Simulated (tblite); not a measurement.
# Saddle-point search, with input and output: C3H4F3O3S (charge −1)

C3H4F3O3S, charge −1, computed with GFN2-xTB saddle search (eigenvector following) and harmonic vibrations, gas phase (tblite 0.8.0).

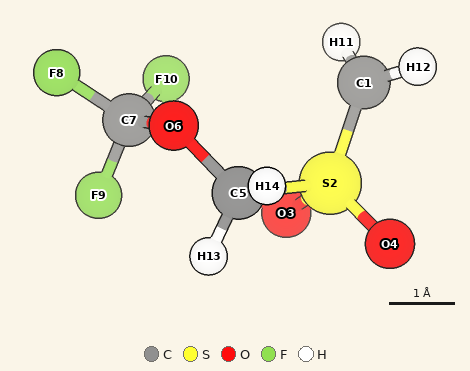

Fig. 1: The input geometry (ball-and-stick view, seen at a tilt; atoms are numbered from 1 in the order of the input).

## Input file
```
{"job": {"xc": "GFN2-xTB", "basis": "xTB", "kind": "saddle"}, "charge": -1, "multiplicity": 1}
C      2.057479     0.261104    -0.196109
S      1.003585    -0.995691    -0.208154
O      0.298532    -1.206678    -1.468917
O      1.464039    -2.187189     0.510840
C     -0.468265    -0.579476     0.966433
O     -1.008700     0.752864     0.813855
C     -1.531733     1.052511    -0.340744
F     -2.319616     2.152307    -0.173186
F     -2.357588     0.129972    -0.862371
F     -0.687775     1.408054    -1.314484
H      2.023838     0.947964    -1.006167
H      2.870963     0.202766     0.485988
H     -1.246499    -1.326123     0.807142
H     -0.098259    -0.612386     1.985874
```

The first line tells a small driver script what to run in tblite; the rest is the geometry in Å.

Machine: 1 CPU thread, shared host.

Launch command:
```bash
OMP_NUM_THREADS=1 python <driver script> task.json out
```

## Output
```
step      E/eV     max force
  0   -1041.56357   0.0494
  1   -1041.56391   0.0483
  2   -1041.56403   0.0127
  3   -1041.56405   0.0014
lowest wavenumbers (cm-1): -544.4 44.0 64.8 90.4 116.2 177.5
```

## Trajectory as extended XYZ (Å, eV, eV/Å), 4 frames, from step=0 to step=3
```
14
Properties=species:S:1:pos:R:3:forces:R:3 step=0 energy=-1041.56357
C     2.0575    0.2611   -0.1961   -0.0210   0.0290   0.0340
S     1.0036   -0.9957   -0.2082   -0.0020   0.0080  -0.0020
O     0.2985   -1.2067   -1.4689   -0.0080  -0.0020   0.0190
O     1.4640   -2.1872    0.5108    0.0110  -0.0010  -0.0100
C    -0.4683   -0.5795    0.9664   -0.0080   0.0040   0.0020
O    -1.0087    0.7529    0.8139   -0.0220  -0.0040   0.0050
C    -1.5317    1.0525   -0.3407    0.0000   0.0010  -0.0010
F    -2.3196    2.1523   -0.1732    0.0160   0.0040   0.0240
F    -2.3576    0.1300   -0.8624    0.0160  -0.0100  -0.0240
F    -0.6878    1.4081   -1.3145   -0.0110  -0.0080  -0.0110
H     2.0238    0.9480   -1.0062    0.0080  -0.0160  -0.0090
H     2.8710    0.2028    0.4860    0.0220  -0.0150  -0.0180
H    -1.2465   -1.3261    0.8071   -0.0050   0.0030  -0.0040
H    -0.0983   -0.6124    1.9859    0.0030   0.0070  -0.0040
14
Properties=species:S:1:pos:R:3:forces:R:3 step=1 energy=-1041.56391
C     2.0717    0.2443   -0.2040   -0.0100   0.0150  -0.0260
S     0.9915   -0.9891   -0.2084    0.0030  -0.0040  -0.0050
O     0.2662   -1.1780   -1.4611    0.0120   0.0020   0.0150
O     1.4494   -2.1932    0.4904   -0.0050   0.0060  -0.0050
C    -0.4678   -0.5709    0.9831   -0.0020   0.0000   0.0050
O    -1.0270    0.7515    0.8164   -0.0070  -0.0080  -0.0190
C    -1.5297    1.0456   -0.3495   -0.0030  -0.0020  -0.0120
F    -2.3523    2.1224   -0.1850    0.0180  -0.0240  -0.0130
F    -2.3131    0.1075   -0.9048    0.0230   0.0380   0.0190
F    -0.6707    1.4414   -1.2963   -0.0330  -0.0100   0.0250
H     2.0155    0.9605   -0.9877    0.0060  -0.0210   0.0260
H     2.8925    0.1708    0.4675   -0.0050   0.0000  -0.0040
H    -1.2386   -1.3289    0.8401    0.0050   0.0060   0.0010
H    -0.0875   -0.5840    1.9993   -0.0030   0.0010  -0.0070
14
Properties=species:S:1:pos:R:3:forces:R:3 step=2 energy=-1041.56403
C     2.0705    0.2476   -0.2043    0.0000   0.0030  -0.0050
S     0.9962   -0.9906   -0.2072    0.0000   0.0010   0.0020
O     0.2764   -1.1877   -1.4614   -0.0030  -0.0010  -0.0030
O     1.4564   -2.1899    0.4977    0.0010  -0.0020   0.0010
C    -0.4689   -0.5741    0.9782    0.0000   0.0010  -0.0010
O    -1.0243    0.7503    0.8157    0.0010   0.0010   0.0040
C    -1.5313    1.0477   -0.3470    0.0020   0.0000   0.0040
F    -2.3387    2.1340   -0.1812   -0.0060   0.0070   0.0030
F    -2.3301    0.1175   -0.8923   -0.0060  -0.0100  -0.0050
F    -0.6767    1.4278   -1.3021    0.0090   0.0030  -0.0060
H     2.0159    0.9594   -0.9911    0.0000  -0.0020   0.0030
H     2.8885    0.1805    0.4710    0.0020   0.0000   0.0020
H    -1.2405   -1.3295    0.8282   -0.0010  -0.0010   0.0000
H    -0.0935   -0.5929    1.9959    0.0010   0.0000   0.0010
14
Properties=species:S:1:pos:R:3:forces:R:3 step=3 energy=-1041.56405
C     2.0707    0.2467   -0.2045    0.0000  -0.0010   0.0010
S     0.9948   -0.9901   -0.2075    0.0000   0.0000   0.0000
O     0.2736   -1.1850   -1.4613    0.0000   0.0000   0.0000
O     1.4543   -2.1908    0.4957    0.0000   0.0000   0.0000
C    -0.4686   -0.5731    0.9796    0.0000   0.0000   0.0000
O    -1.0255    0.7505    0.8160    0.0000   0.0000   0.0000
C    -1.5309    1.0471   -0.3476    0.0000   0.0000   0.0000
F    -2.3429    2.1306   -0.1823   -0.0010   0.0010   0.0000
F    -2.3249    0.1148   -0.8962    0.0000  -0.0010   0.0000
F    -0.6749    1.4321   -1.3000    0.0010   0.0000   0.0000
H     2.0164    0.9592   -0.9904    0.0000   0.0010  -0.0010
H     2.8894    0.1778    0.4699    0.0000   0.0000   0.0000
H    -1.2397   -1.3295    0.8317    0.0000   0.0000   0.0000
H    -0.0917   -0.5902    1.9968    0.0000   0.0000   0.0000
```

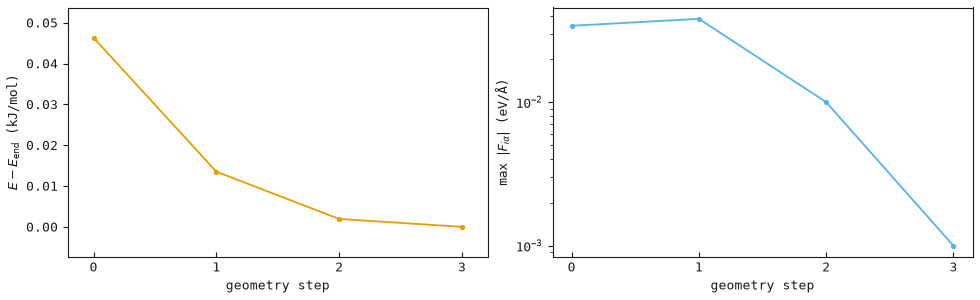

Fig. 2: Progress of the saddle-point search, step by step (steps are counted from 0).

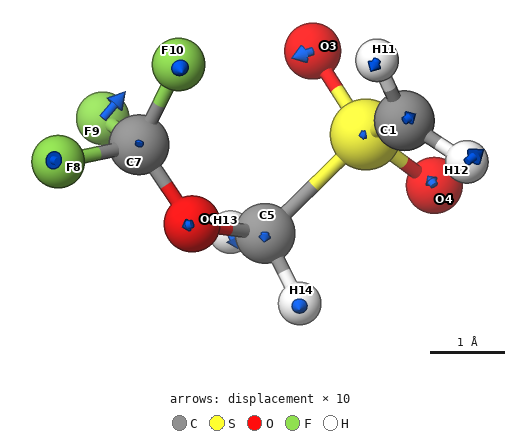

Fig. 3: The starting structure with the displacements as blue arrows, magnified 10 times (ball-and-stick view, seen at a tilt). The two geometries are laid on each other by the best rigid fit. Over 3 geometry steps the energy falls by 0.05 kJ/mol. The largest force component goes from 0.034 to 0.001 eV/Å. F9 moves most after the best rigid fit: 0.049 Å. Largest moves by element: F 0.049 Å, H 0.035 Å, O 0.034 Å, C 0.021 Å, S 0.010 Å. (Atoms are counted from 1 in the order of the input.)

## Summary

```csv
quantity,value
outcome,converged
total energy,−1041.5640 eV
point group,C1
wall time,1.4 s
peak memory,0.2 GiB
```

Hardware used: one thread of Arm Neoverse V2. The machine was shared with other jobs.
